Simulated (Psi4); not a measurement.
# BNH4 (BH2(NH2)) at wB97M-V/def2-TZVPP

What is the energy change on altering one bond length of BNH4 (BH2(NH2)) at wB97M-V/def2-TZVPP? 

Program for the calculation: Psi4 1.11.

2 further runs of the same task are left out: 2 set aside as unsound or not needed.

### Step 1. Starting point

BNH4 has 6 atoms, charge 0, and is taken as a singlet. As SMILES, `[H]B([H])N`. The shape is that of a GFN2-xTB optimisation.

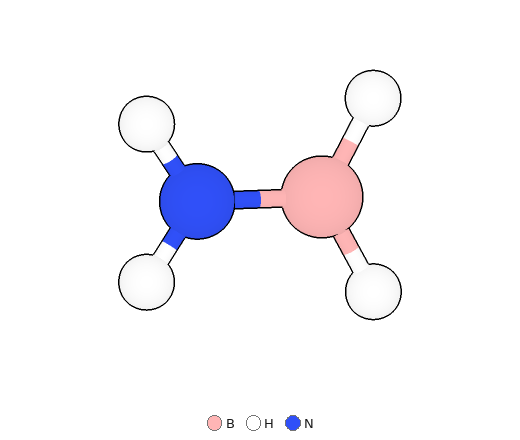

The structure, seen from a chosen angle (boron pink, hydrogen white, nitrogen blue).

### Step 2. The energy at wB97M-V/def2-TZVPP

The input, input.json:

```json
{
 "schema_name": "qcschema_input",
 "schema_version": 1,
 "molecule": {
  "schema_name": "qcschema_molecule",
  "schema_version": 2,
  "symbols": ["B", "H", "H", "N", "H", "H"],
  "geometry": [0.64619185, 1.1246705, 0.0068975, 2.51354362, 1.27424233, 1.18568976, -0.14853247, 2.82857986, -1.16049971, -0.65269251, -1.13141683, -0.00731324, -2.26634854, -1.41839063, -0.97332234, -0.09218084, -2.67766633, 0.94856693],
  "molecular_charge": 0,
  "molecular_multiplicity": 1,
  "fix_symmetry": "c1"
 },
 "driver": "energy",
 "model": {
  "method": "wb97m-v",
  "basis": "def2-TZVPP"
 },
 "keywords": {
  "puream": true,
  "e_convergence": 1e-09,
  "d_convergence": 1e-08,
  "scf_type": "pk",
  "dft_radial_points": 99,
  "dft_spherical_points": 590
 }
}
```

The run is started by

```sh
$ psi4 --qcschema input.json -n 1 --memory 1600MB
```

stdout:

```text
[...]
  Running in c1 symmetry.
[...]
  Nuclear repulsion =   32.535476553019080
[...]
  Multiplicity = 1
[...]
  Nalpha       = 8
  Nbeta        = 8
[...]
    Number of basis functions: 118
[...]
   @RKS iter   1:   -81.86474242701428   -5.64027e-01   5.21510e-03 ADIIS/DIIS
[...]
   @RKS iter  10:   -82.02496270171220   -7.63123e-12   2.86723e-09 DIIS
[...]
    Orbital Energies [Eh]
    ---------------------
    Doubly Occupied:
       1A    -14.503496     2A     -6.873496     3A     -0.995134
       4A     -0.639458     5A     -0.619849     6A     -0.497512
       7A     -0.417689     8A     -0.408850
[...]
  @RKS Final Energy:   -82.02496270171220
   => Energetics <=
    Nuclear Repulsion Energy =             32.5354765530190804
    One-Electron Energy =                -173.8740620256045872
    Two-Electron Energy =                  67.8654040728025478
    DFT Exchange-Correlation Energy =      -8.6171342035516520
    Empirical Dispersion Energy =           0.0000000000000000
    VV10 Nonlocal Energy =                  0.0653529016224260
    Total Energy =                        -82.0249627017121981
[...]
 Multipole Moments:
 ------------------------------------------------------------------------------------
     Multipole            Electronic (a.u.)      Nuclear  (a.u.)        Total (a.u.)
 ------------------------------------------------------------------------------------
 L = 1.  Multiply by 2.5417464519 to convert [e a0] to [Debye]
 Dipole X            :         -0.1664632           -0.2191256           -0.3855889
 Dipole Y            :         -0.2820840           -0.3866503           -0.6687344
 Dipole Z            :         -0.0022546           -0.0019290           -0.0041836
 Magnitude           :                                                    0.7719468
[...]
```

The result, in JSON:

```text
{
 "driver": "energy",
 "model": {
  "method": "wb97m-v",
  "basis": "def2-TZVPP"
 },
 "success": true,
 "return_result": -82.0249627017122,
 "properties": {
  "calcinfo_nbasis": 118,
  "calcinfo_nmo": 118,
  "calcinfo_nalpha": 8,
  "calcinfo_nbeta": 8,
  "calcinfo_natom": 6,
  "nuclear_repulsion_energy": 32.53547655301908,
  "return_energy": -82.0249627017122,
  "scf_one_electron_energy": -173.8740620256046,
  "scf_two_electron_energy": 67.86540407280255,
  "scf_vv10_energy": 0.06535290162242596,
  "scf_xc_energy": -8.617134203551652,
  "scf_dipole_moment": [-0.3855888933481003, -0.6687343550102427, -0.004183649401382911],
  "scf_total_energy": -82.0249627017122,
  "scf_iterations": 10
 }
}
```

It took 65 s on 1 thread of Intel Xeon 6975P-C (Granite Rapids), shared host; peak memory 0.91 GiB.

### Step 3. The distorted shape

The input, bh4n.in:

```
memory 1600 mb

molecule system {
  0 1
  B      0.045529     0.571407    -0.183470
  H      1.330110     0.674300     0.627440
  H     -0.375021     1.473077    -0.801230
  N     -0.641811    -0.622463    -0.190990
  H     -1.495721    -0.774323    -0.702180
  H     -0.345201    -1.440703     0.314840
  symmetry c1
  no_reorient
  no_com
}

set globals {
  reference rks
  puream true
  e_convergence 1e-09
  d_convergence 1e-08
  scf_type pk
  dft_radial_points 99
  dft_spherical_points 590
}

E, wfn = energy('wb97m-v/def2-TZVPP', return_wfn=True)
print_variables()
```

The run is started by

```sh
$ psi4 bh4n.in bh4n.out -n 1
```

bh4n.out:

```text
[...]
  Running in c1 symmetry.
[...]
  Nuclear repulsion =   31.744667470022502
[...]
  Multiplicity = 1
[...]
  Nalpha       = 8
  Nbeta        = 8
[...]
    Number of basis functions: 118
[...]
   @RKS iter   1:   -81.83686690158054   -6.11238e-01   5.24490e-03 DIIS/ADIIS
[...]
   @RKS iter  10:   -81.99637181180363   -4.94538e-12   3.78636e-09 DIIS
[...]
    Orbital Energies [Eh]
    ---------------------
    Doubly Occupied:
       1A    -14.512923     2A     -6.911396     3A     -1.004552
       4A     -0.643274     5A     -0.625574     6A     -0.491580
       7A     -0.417899     8A     -0.387306
[...]
  @RKS Final Energy:   -81.99637181180363
   => Energetics <=
    Nuclear Repulsion Energy =             31.7446674700225024
    One-Electron Energy =                -172.1958487175171513
    Two-Electron Energy =                  66.9408278947049240
    DFT Exchange-Correlation Energy =      -8.5513113096629105
    Empirical Dispersion Energy =           0.0000000000000000
    VV10 Nonlocal Energy =                  0.0652928506489993
    Total Energy =                        -81.9963718118036269
[...]
 Multipole Moments:
 ------------------------------------------------------------------------------------
     Multipole            Electronic (a.u.)      Nuclear  (a.u.)        Total (a.u.)
 ------------------------------------------------------------------------------------
 L = 1.  Multiply by 2.5417464519 to convert [e a0] to [Debye]
 Dipole X            :          9.1261903           -9.7337242           -0.6075338
 Dipole Y            :          2.2533048           -2.9628166           -0.7095118
 Dipole Z            :          5.1844587           -5.3203538           -0.1358951
 Magnitude           :                                                    0.9439130
[...]
```

Run time: 63 s. Hardware: 1 thread of Intel Xeon 6975P-C (Granite Rapids), shared host; peak memory 0.89 GiB.

### Step 4. Outcome

Level: wB97M-V/def2-TZVPP.

| quantity | value |
| --- | --- |
| first shape: total energy | -82.02496 Eh |
| first shape: dipole moment | 1.96 D |
| first shape: HOMO energy | -11.13 eV |
| first shape: LUMO energy | 2.10 eV |
| first shape: HOMO–LUMO gap | 13.22 eV |
| distorted shape: total energy | -81.99637 Eh |
| distorted shape: dipole moment | 2.40 D |
| distorted shape: HOMO energy | -10.54 eV |
| distorted shape: LUMO energy | 1.96 eV |
| distorted shape: HOMO–LUMO gap | 12.50 eV |
| energy change with the B1–H2 bond stretched from 1.171 to 1.523 Å | 0.778 eV |

**Reading.** With the B1–H2 bond stretched from 1.171 to 1.523 Å the energy rises by 0.78 eV (75.1 kJ/mol). The first shape isn't relaxed at this level, so the change isn't measured from a minimum.
